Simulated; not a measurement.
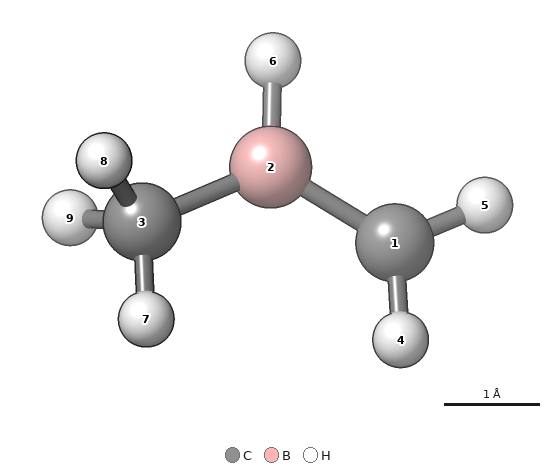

Fig. 1: The structure as given in the input (ball-and-stick view, seen at a tilt; atoms are numbered from 1 in the order of the input). Bond lengths as drawn: B–C 1.53 to 1.56 Å, B–H 1.20 Å and C–H 1.09 to 1.10 Å.

# Run report: C$_{2}$H$_{6}$B (charge +1), geometry relaxation

System: C$_{2}$H$_{6}$B, charge +1.
Method: PBE0/def2-SVP, RKS.

The geometry comes from this level: PBE0-D4/def2-TZVP. Figures and captions count atoms from 1; the log counts them from 0 in places.

Input:
```yaml
crystal:
  periodic: [false, false, false]
  atoms:
    - symbol: C
      position_ang: [-0.840100, 0.743300, -1.023500]
    - symbol: B
      position_ang: [0.191800, 0.540800, 0.089100]
    - symbol: C
      position_ang: [0.525000, -0.860100, 0.691800]
    - symbol: H
      position_ang: [-1.406600, -0.078400, -1.457800]
    - symbol: H
      position_ang: [-1.074500, 1.714900, -1.450600]
    - symbol: H
      position_ang: [0.769100, 1.506600, 0.513000]
    - symbol: H
      position_ang: [-0.036500, -1.695300, 0.267500]
    - symbol: H
      position_ang: [1.596100, -1.069200, 0.576400]
    - symbol: H
      position_ang: [0.364200, -0.849200, 1.777100]
basis:
  gaussian:
    orbitals: def2-SVP
total_charge: 1
magnetization:
  spin_polarized: false
hamiltonian:
  xc: pbe0
relax: {}
```

Machine: 1 thread of Arm Neoverse V1, 24 GiB of memory available, shared host.

Launched with:
```bash
dft run job.yaml --threads 1 --pin off --max-ram 3480MiB --events-out events.jsonl --progress --plain --runs-dir runs
```

Output:
```
The last accepted step is kept in runs//last_step.txt (removed where the run ends without a failure and the disk answers)
Functional definition: PBE0
  name "PBE0"
  parameter a = 0.25
  parameter kappa = 0.804
  parameter beta = 0.06672455060314922
  exchange = (1 - a)*pbe_x(kappa = kappa, mu = beta*pi^2/3) + a*exact_x
  correlation = pbe_c(beta = beta)
825 factors; integrals over basis functions are off by at most 3.2e-4 eV
mean field evaluation 1: about -2822.6303 eV, gradient 5.6e1 eV
mean field evaluation 2: about -2794.6275 eV, gradient 8.7e1 eV
mean field evaluation 4: about -2830.1933 eV, gradient 1.1e1 eV
mean field evaluation 8: about -2830.5713 eV, gradient 5.1e-2 eV
mean field evaluation 16: about -2830.5713 eV, gradient 4.1e-5 eV
mean field -2830.57130817 eV, -104.0215769451 hartree, gradient 4.1e-5 eV, S^2 0.000000; 2 other end points of the search recorded, 0 dependent functions left out
the calculation of the forces begins
reference -2830.57133072 eV, -104.0215777738 hartree; 11, 11 occupied and 61, 61 virtual orbitals, 825 factors
relax step   1: F+E_penalty+E_count = -2830.57130817 eV  Δ(F+E_penalty+E_count) = +0.000e0 eV  max|allowed force component| = 3.178e0 eV/Å  Δτ_max = 0.0000 Å  (42 SCF iters, accepted)
these checks for a lower state are left out or cut short: starts, cluster_reference, orbital_swaps, neighbouring_geometries, increment
825 factors; integrals over basis functions are off by at most 3.5e-4 eV
mean field -2830.81745970 eV, -104.0306228469 hartree, gradient 1.8e-5 eV, S^2 0.000000; 0 other end points of the search recorded, 0 dependent functions left out
[... from here on the field's lines of each further geometry are left out, up to the last ...]
relax step   2: F+E_penalty+E_count = -2830.81745970 eV  Δ(F+E_penalty+E_count) = -2.462e-1 eV  max|allowed force component| = 1.174e0 eV/Å  Δτ_max = 0.0569 Å  (32 SCF iters, accepted)
relax step   3: F+E_penalty+E_count = -2830.95761608 eV  Δ(F+E_penalty+E_count) = -1.402e-1 eV  max|allowed force component| = 8.340e-1 eV/Å  Δτ_max = 0.1950 Å  (29 SCF iters, accepted)
relax step   4: F+E_penalty+E_count = -2831.14185267 eV  Δ(F+E_penalty+E_count) = -1.842e-1 eV  max|allowed force component| = 1.275e0 eV/Å  Δτ_max = 0.1953 Å  (29 SCF iters, accepted)
relax step   5: F+E_penalty+E_count = -2831.43045118 eV  Δ(F+E_penalty+E_count) = -2.886e-1 eV  max|allowed force component| = 1.278e0 eV/Å  Δτ_max = 0.1951 Å  (29 SCF iters, accepted)
relax step   6: F+E_penalty+E_count = -2831.70836623 eV  Δ(F+E_penalty+E_count) = -2.779e-1 eV  max|allowed force component| = 1.322e0 eV/Å  Δτ_max = 0.1951 Å  (27 SCF iters, accepted)
relax step   7: F+E_penalty+E_count = -2831.92308686 eV  Δ(F+E_penalty+E_count) = -2.147e-1 eV  max|allowed force component| = 1.175e0 eV/Å  Δτ_max = 0.1949 Å  (28 SCF iters, accepted)
relax step   8: F+E_penalty+E_count = -2832.03066248 eV  Δ(F+E_penalty+E_count) = -1.076e-1 eV  max|allowed force component| = 5.978e-1 eV/Å  Δτ_max = 0.1999 Å  (27 SCF iters, accepted)
relax step   9: F+E_penalty+E_count = -2832.06910684 eV  Δ(F+E_penalty+E_count) = -3.844e-2 eV  max|allowed force component| = 9.015e-1 eV/Å  Δτ_max = 0.1946 Å  (28 SCF iters, accepted)
relax step  10: F+E_penalty+E_count = -2832.13828010 eV  Δ(F+E_penalty+E_count) = -6.917e-2 eV  max|allowed force component| = 3.236e-1 eV/Å  Δτ_max = 0.1291 Å  (28 SCF iters, accepted)
relax step  11: F+E_penalty+E_count = -2832.20780667 eV  Δ(F+E_penalty+E_count) = -6.953e-2 eV  max|allowed force component| = 9.710e-1 eV/Å  Δτ_max = 0.1715 Å  (27 SCF iters, accepted)
relax step  12: F+E_penalty+E_count = -2832.36215771 eV  Δ(F+E_penalty+E_count) = -1.544e-1 eV  max|allowed force component| = 9.682e-1 eV/Å  Δτ_max = 0.1919 Å  (29 SCF iters, accepted)
relax step  13: F+E_penalty+E_count = -2832.65186433 eV  Δ(F+E_penalty+E_count) = -2.897e-1 eV  max|allowed force component| = 1.400e0 eV/Å  Δτ_max = 0.1955 Å  (27 SCF iters, accepted)
relax step  14: F+E_penalty+E_count = -2833.11114340 eV  Δ(F+E_penalty+E_count) = -4.593e-1 eV  max|allowed force component| = 2.009e0 eV/Å  Δτ_max = 0.1945 Å  (26 SCF iters, accepted)
relax step  15: F+E_penalty+E_count = -2833.63746375 eV  Δ(F+E_penalty+E_count) = -5.263e-1 eV  max|allowed force component| = 1.982e0 eV/Å  Δτ_max = 0.1988 Å  (25 SCF iters, accepted)
relax step  16: F+E_penalty+E_count = -2833.97741253 eV  Δ(F+E_penalty+E_count) = -3.399e-1 eV  max|allowed force component| = 2.496e0 eV/Å  Δτ_max = 0.1948 Å  (27 SCF iters, accepted)
relax step  17: F+E_penalty+E_count = -2834.28709086 eV  Δ(F+E_penalty+E_count) = -3.097e-1 eV  max|allowed force component| = 3.244e-1 eV/Å  Δτ_max = 0.1947 Å  (25 SCF iters, accepted)
relax step  18: F+E_penalty+E_count = -2834.39843081 eV  Δ(F+E_penalty+E_count) = -1.113e-1 eV  max|allowed force component| = 2.178e-1 eV/Å  Δτ_max = 0.2000 Å  (24 SCF iters, accepted)
relax step  19: F+E_penalty+E_count = -2834.44862012 eV  Δ(F+E_penalty+E_count) = -5.019e-2 eV  max|allowed force component| = 1.076e-1 eV/Å  Δτ_max = 0.2000 Å  (21 SCF iters, accepted)
relax step  20: F+E_penalty+E_count = -2834.45337146 eV  Δ(F+E_penalty+E_count) = -4.751e-3 eV  max|allowed force component| = 4.844e-3 eV/Å  Δτ_max = 0.0598 Å  (22 SCF iters, accepted)
relax step  21: F+E_penalty+E_count = -2834.45361514 eV  Δ(F+E_penalty+E_count) = -2.437e-4 eV  max|allowed force component| = 8.622e-3 eV/Å  Δτ_max = 0.0186 Å  (22 SCF iters, accepted)
relax step  22: F+E_penalty+E_count = -2834.45383972 eV  Δ(F+E_penalty+E_count) = -2.246e-4 eV  max|allowed force component| = 2.243e-2 eV/Å  Δτ_max = 0.0315 Å  (21 SCF iters, accepted)
relax step  23: F+E_penalty+E_count = -2834.45338099 eV  Δ(F+E_penalty+E_count) = +4.587e-4 eV  max|allowed force component| = 1.080e-1 eV/Å  Δτ_max = 0.0768 Å  (20 SCF iters, rejected (line search))
relax step  24: F+E_penalty+E_count = -2834.45418995 eV  Δ(F+E_penalty+E_count) = -3.502e-4 eV  max|allowed force component| = 1.482e-2 eV/Å  Δτ_max = 0.0341 Å  (21 SCF iters, accepted)
relax step  25: F+E_penalty+E_count = -2834.45282181 eV  Δ(F+E_penalty+E_count) = +1.368e-3 eV  max|allowed force component| = 1.576e-1 eV/Å  Δτ_max = 0.0990 Å  (21 SCF iters, rejected (line search))
relax step  26: F+E_penalty+E_count = -2834.45416412 eV  Δ(F+E_penalty+E_count) = +2.583e-5 eV  max|allowed force component| = 5.601e-2 eV/Å  Δτ_max = 0.0099 Å  (20 SCF iters, rejected (line search))
relax step  27: F+E_penalty+E_count = -2834.45425760 eV  Δ(F+E_penalty+E_count) = -6.765e-5 eV  max|allowed force component| = 5.181e-3 eV/Å  Δτ_max = 0.0048 Å  (20 SCF iters, accepted)
relax step  28: F+E_penalty+E_count = -2834.45454398 eV  Δ(F+E_penalty+E_count) = -2.864e-4 eV  max|allowed force component| = 4.259e-2 eV/Å  Δτ_max = 0.0418 Å  (20 SCF iters, accepted)
relax step  29: F+E_penalty+E_count = -2834.45466403 eV  Δ(F+E_penalty+E_count) = -1.200e-4 eV  max|allowed force component| = 5.381e-2 eV/Å  Δτ_max = 0.0439 Å  (21 SCF iters, accepted)
relax step  30: F+E_penalty+E_count = -2834.45493900 eV  Δ(F+E_penalty+E_count) = -2.750e-4 eV  max|allowed force component| = 2.931e-2 eV/Å  Δτ_max = 0.0085 Å  (20 SCF iters, accepted)
the calculation of the forces begins
reference -2834.45515388 eV, -104.1643056424 hartree; 11, 11 occupied and 61, 61 virtual orbitals, 825 factors
relax step  31: F+E_penalty+E_count = -2834.45513271 eV  Δ(F+E_penalty+E_count) = -1.937e-4 eV  max|allowed force component| = 8.974e-3 eV/Å  Δτ_max = 0.0233 Å  (21 SCF iters, accepted)
```

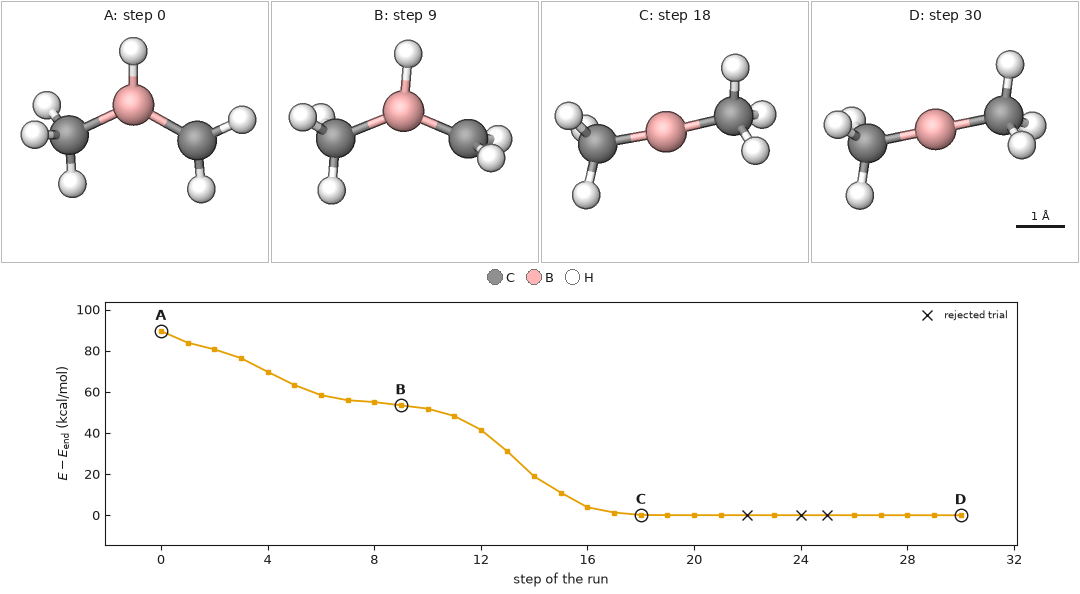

Fig. 2: Frames of the relaxation (ball-and-stick view, seen at a tilt) above the curves, on which the letters mark them (the first geometry is step 0 here and step 1 in the log).

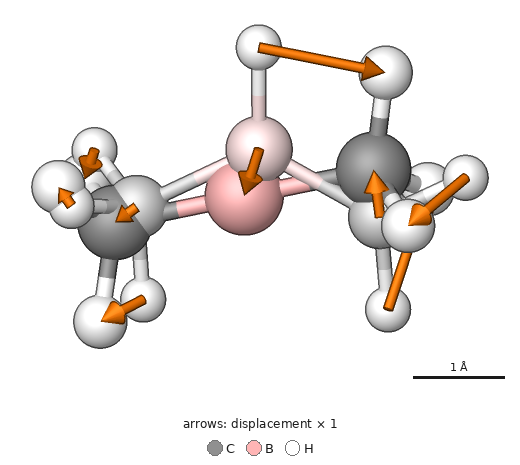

Fig. 3: Start (faint) and end (solid) with the displacements as orange arrows, at true length (ball-and-stick view, seen at a tilt). The two geometries are laid on each other by the best rigid fit. The largest move after the best rigid fit is that of H4, 1.46 Å. Largest moves by element: H 1.46 Å, B 0.58 Å, C 0.54 Å. Distances before and after: C1–H6 2.352 → 1.108 Å, B2–H6 1.202 → 2.132 Å, B2–C3 1.561 → 1.477 Å, C1–B2 1.531 → 1.477 Å. New bonds form: C1–H6 (2.35 → 1.11 Å). Bonds break: B2–H6 (1.20 → 2.13 Å). Among the angles that change: C1–B2–C3 122.9° → 180.0°, B2–C1–H4 122.7° → 110.3°, H4–C1–H5 113.9° → 108.6°. Over 30 geometry steps the energy falls by 89.6 kcal/mol. Largest force component: 3.2 eV/Å at the start, 0.009 eV/Å at the end. The line search rejected the trial steps at points 22, 24, 25 (counted from 0) and went back. (Atoms are counted from 1 in the order of the input.)

```
825 factors; integrals over basis functions are off by at most 8.1e-4 eV
mean field -2834.45513271 eV, -104.1643048644 hartree, gradient 1.6e-5 eV, S^2 0.000000; 1 other end points of the search recorded, 0 dependent functions left out
the calculation of the forces begins
reference -2834.45515388 eV, -104.1643056424 hartree; 11, 11 occupied and 61, 61 virtual orbitals, 825 factors
Total energy: -2834.45515388 eV, -104.1643056424 hartree
Atom 0 at    -0.682305     1.083655    -0.720876 Å, force    -0.004194     0.005867    -0.004288 eV/Å
Atom 1 at     0.010104    -0.004974    -0.001832 Å, force     0.000172     0.000170     0.000463 eV/Å
Atom 2 at     0.702129    -1.093896     0.717160 Å, force     0.001828    -0.005215     0.002021 eV/Å
Atom 3 at    -1.779239     0.937514    -0.674613 Å, force     0.008974     0.000935    -0.001184 eV/Å
Atom 4 at    -0.371842     1.099765    -1.783920 Å, force    -0.001960     0.000770     0.007906 eV/Å
Atom 5 at    -0.436013     2.062668    -0.265274 Å, force    -0.002580    -0.007744    -0.002811 eV/Å
Atom 6 at     0.611417    -2.043613     0.154628 Å, force     0.000162     0.005653     0.004242 eV/Å
Atom 7 at     1.776763    -0.854000     0.835936 Å, force    -0.005432    -0.001412    -0.001672 eV/Å
Atom 8 at     0.257485    -1.233721     1.721790 Å, force     0.003031     0.000976    -0.004677 eV/Å
Dipole moment:    -0.000039     0.000008    -0.000043 e Å
```

Trajectory as extended XYZ (Å, eV, eV/Å), 11 of the 31 frames kept, from step=1 to step=31:
```
9
Properties=species:S:1:pos:R:3:forces:R:3 step=1 energy=-2830.57131
C    -0.8401    0.7433   -1.0235   -1.6927   0.1817  -1.8024
B     0.1918    0.5408    0.0891    2.8525  -1.0925   3.1784
C     0.5250   -0.8601    0.6918   -1.1977   0.7955  -1.3986
H    -1.4066   -0.0784   -1.4578   -0.3509  -0.4389  -0.2518
H    -1.0745    1.7149   -1.4506   -0.1304   0.5710  -0.2712
H     0.7691    1.5066    0.5130   -0.1675   0.1137  -0.1684
H    -0.0365   -1.6953    0.2675   -0.0892  -0.2648  -0.0544
H     1.5961   -1.0692    0.5764    0.5903   0.0191   0.1879
H     0.3642   -0.8492    1.7771    0.1855   0.1151   0.5805
9
Properties=species:S:1:pos:R:3:forces:R:3 step=4 energy=-2831.14185
C    -0.8698    0.7473   -1.0510    0.0111   0.1930   0.2694
B     0.2130    0.5342    0.1952   -1.1291   0.2870  -1.1524
C     0.5559   -0.8818    0.6309    0.9125  -0.4955   0.1741
H    -1.7344    0.0181   -1.2180    0.6280   1.0383   0.3055
H    -0.8200    1.6393   -1.7680    0.1607  -1.2747   0.4188
H     0.6414    1.5562    0.6713   -0.2112   0.0266   0.2465
H     0.0453   -1.7373    0.1653    0.0900   0.1455  -0.0252
H     1.6637   -1.0352    0.6184   -0.3030  -0.0569  -0.0815
H     0.3933   -0.8875    1.7388   -0.1589   0.1366  -0.1551
9
Properties=species:S:1:pos:R:3:forces:R:3 step=7 energy=-2831.92309
C    -0.8413    0.7485   -0.9751   -0.6772   0.1164  -1.1747
B     0.1150    0.5242    0.1431    0.0759  -0.0673   0.2021
C     0.6409   -0.8894    0.5862   -0.2773   0.0010   0.1327
H    -1.9259    0.3947   -0.9375    0.9699   0.6795   0.0617
H    -0.5416    1.2558   -1.9602   -0.3011  -0.7473   1.0490
H     0.3973    1.5158    0.8081   -0.1275  -0.0501  -0.0546
H     0.1746   -1.7374    0.0746    0.0808  -0.0174  -0.1012
H     1.7323   -0.9839    0.5874    0.2320   0.1462  -0.0446
H     0.3372   -0.8751    1.6564    0.0244  -0.0608  -0.0703
9
Properties=species:S:1:pos:R:3:forces:R:3 step=10 energy=-2832.13828
C    -0.9051    0.7696   -0.9665   -0.1004   0.0240  -0.0616
B     0.0654    0.4164    0.0873    0.1734  -0.3236   0.1291
C     0.6553   -0.9251    0.6048    0.3215   0.1448   0.1778
H    -1.9931    0.8409   -0.7728    0.1140   0.1179  -0.0506
H    -0.5825    1.0356   -1.9909   -0.0744   0.0711   0.0744
H     0.4411    1.4676    0.6329   -0.2348   0.0186  -0.1778
H     0.4919   -1.8036   -0.0277   -0.0753   0.0304  -0.0814
H     1.7270   -0.7644    0.8185   -0.0620  -0.1048  -0.0308
H     0.1886   -1.0834    1.5973   -0.0620   0.0215   0.0209
9
Properties=species:S:1:pos:R:3:forces:R:3 step=13 energy=-2832.65186
C    -0.9579    0.8361   -0.9753    1.2103   0.1011   1.4002
B    -0.0463    0.0899   -0.0667   -0.4130  -1.0863  -0.2926
C     0.7340   -1.0166    0.7016   -0.2020   0.9223  -0.6585
H    -1.9487    1.2537   -0.6792    0.4115  -0.2537   0.1511
H    -0.5918    1.2601   -1.9309    0.1425  -0.1255   0.1450
H     0.1668    1.3518    0.1876   -0.8221   0.5166  -0.7773
H     0.7549   -1.9573    0.1224    0.0160   0.1077   0.0848
H     1.7535   -0.6635    0.9597   -0.1908  -0.1851  -0.1109
H     0.2239   -1.2007    1.6638   -0.1524   0.0029   0.0583
9
Properties=species:S:1:pos:R:3:forces:R:3 step=16 energy=-2833.97741
C    -0.7835    0.9907   -0.7837   -2.1256  -1.3160  -2.0147
B    -0.1552   -0.1848   -0.1646    0.1091  -0.3500   0.2435
C     0.7135   -1.0626    0.6883   -0.1237  -0.0358  -0.3253
H    -1.8244    1.3427   -0.5106    0.8574  -0.5812  -0.2240
H    -0.5272    1.2086   -1.8648   -0.2303  -0.3099   0.8730
H    -0.1067    1.5156   -0.1874    1.8891   2.4958   1.5692
H     0.9318   -2.0433    0.2098   -0.0256   0.2532   0.0985
H     1.6659   -0.5480    0.9604   -0.2839  -0.1290  -0.2210
H     0.1743   -1.2656    1.6354   -0.0665  -0.0271   0.0007
9
Properties=species:S:1:pos:R:3:forces:R:3 step=19 energy=-2834.44862
C    -0.6908    1.0716   -0.7281    0.0007   0.1076  -0.0031
B    -0.0174   -0.0427   -0.0307    0.0443   0.0754   0.0459
C     0.6991   -1.0995    0.7120   -0.0103  -0.0039  -0.0102
H    -1.7770    1.0899   -0.5080    0.0597  -0.0227  -0.0144
H    -0.5459    1.0098   -1.8248   -0.0092  -0.0202   0.0466
H    -0.2432    2.0250   -0.3697   -0.0659  -0.0882  -0.0485
H     0.8217   -2.0096    0.0951    0.0016  -0.0114   0.0011
H     1.7014   -0.7282    1.0061   -0.0156  -0.0206  -0.0174
H     0.1406   -1.3629    1.6311   -0.0053  -0.0160  -0.0001
9
Properties=species:S:1:pos:R:3:forces:R:3 step=22 energy=-2834.45384
C    -0.6816    1.0849   -0.7204   -0.0102   0.0028  -0.0008
B     0.0127   -0.0012    0.0012   -0.0030  -0.0068  -0.0024
C     0.7025   -1.0932    0.7181    0.0159  -0.0117   0.0005
H    -1.7743    1.0205   -0.5494    0.0159   0.0020  -0.0013
H    -0.4897    1.0044   -1.8083    0.0021   0.0058   0.0079
H    -0.3256    2.0731   -0.3693   -0.0036  -0.0109  -0.0028
H     0.7393   -2.0019    0.0850   -0.0020   0.0177   0.0141
H     1.7396   -0.7962    0.9705   -0.0224  -0.0036  -0.0067
H     0.1655   -1.3372    1.6556    0.0073   0.0047  -0.0085
9
Properties=species:S:1:pos:R:3:forces:R:3 step=25 energy=-2834.45282 accepted=F
C    -0.6828    1.0831   -0.7213   -0.0491   0.0871  -0.0686
B     0.0094   -0.0063   -0.0034    0.0067  -0.0018   0.0064
C     0.7024   -1.0940    0.7168    0.0593  -0.1039   0.0675
H    -1.7839    0.9483   -0.6550    0.1309   0.0235  -0.0156
H    -0.3867    1.0872   -1.7928   -0.0453   0.0034   0.1377
H    -0.4160    2.0654   -0.2750   -0.0396  -0.1122  -0.0561
H     0.6292   -2.0433    0.1415    0.0192   0.1365   0.0935
H     1.7766   -0.8404    0.8549   -0.1576  -0.0487  -0.0193
H     0.2402   -1.2466    1.7172    0.0755   0.0161  -0.1455
9
Properties=species:S:1:pos:R:3:forces:R:3 step=28 energy=-2834.45454
C    -0.6819    1.0828   -0.7211   -0.0223   0.0383  -0.0099
B     0.0097   -0.0057   -0.0023   -0.0024   0.0075  -0.0023
C     0.7015   -1.0935    0.7170    0.0336  -0.0426   0.0204
H    -1.7796    0.9782   -0.6119    0.0242   0.0006  -0.0084
H    -0.4279    1.0551   -1.7990   -0.0063  -0.0023   0.0140
H    -0.3786    2.0670   -0.3122   -0.0065  -0.0229  -0.0056
H     0.6745   -2.0268    0.1200    0.0015   0.0260   0.0174
H     1.7599   -0.8205    0.9003   -0.0317  -0.0104  -0.0074
H     0.2110   -1.2832    1.6922    0.0098   0.0058  -0.0183
9
Properties=species:S:1:pos:R:3:forces:R:3 step=31 energy=-2834.45513
C    -0.6823    1.0837   -0.7209   -0.0042   0.0059  -0.0043
B     0.0101   -0.0050   -0.0018    0.0002   0.0002   0.0005
C     0.7021   -1.0939    0.7172    0.0018  -0.0052   0.0020
H    -1.7792    0.9375   -0.6746    0.0090   0.0009  -0.0012
H    -0.3718    1.0998   -1.7839   -0.0020   0.0008   0.0079
H    -0.4360    2.0627   -0.2653   -0.0026  -0.0077  -0.0028
H     0.6114   -2.0436    0.1546    0.0002   0.0057   0.0042
H     1.7768   -0.8540    0.8359   -0.0054  -0.0014  -0.0017
H     0.2575   -1.2337    1.7218    0.0030   0.0010  -0.0047
```

Key numbers:

```json
{"quantity": "outcome", "value": "converged"}
{"quantity": "total energy", "value": "−104.164306 hartree"}
{"quantity": "basis functions", "value": "72"}
{"quantity": "largest force", "value": "0.009 eV/Å"}
{"quantity": "SCF solution under orbital rotations", "value": "stable"}
{"quantity": "wall time", "value": "65 s"}
{"quantity": "peak memory", "value": "0.12 GiB"}
```
